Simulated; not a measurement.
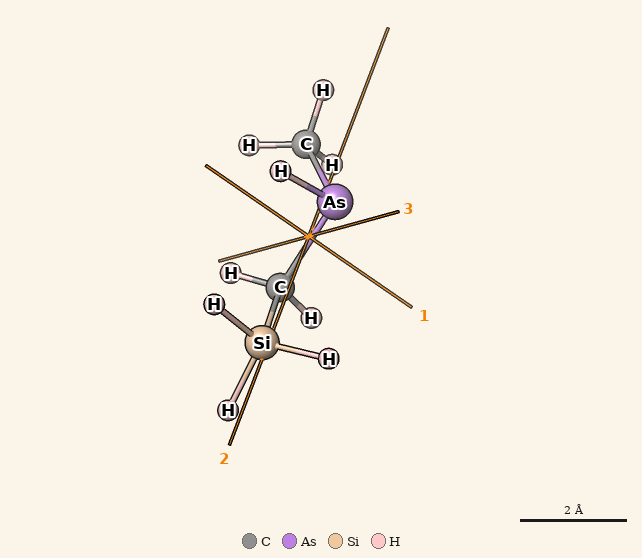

The three principal axes of inertia are drawn and numbered. Atoms fade into the background with distance from the viewer. Computed geometry: PBE0-D4/def2-TZVP optimisation. No frequency run is at hand to confirm it as a minimum. Masses are those of the most abundant isotopes; constants are for the rigid equilibrium geometry.

### Which line is the a axis (least moment of inertia), which b and which c?

a is line 2, b is line 3, c is line 1; the moments are 54.3, 325, 358 u Å².

### What kind of rotor is it, and what are its rotational constants in MHz?

An asymmetric top (C1): A = 9306, B = 1553, C = 1411 MHz. Ray's parameter κ is −0.96, close to the prolate limit.

A run of the PBE0-D4/def2-TZVP relaxation behind this (13 atoms in its input) took 64 s on 4 threads of virtual AMD Turin. The host was shared, and the program was a development build.
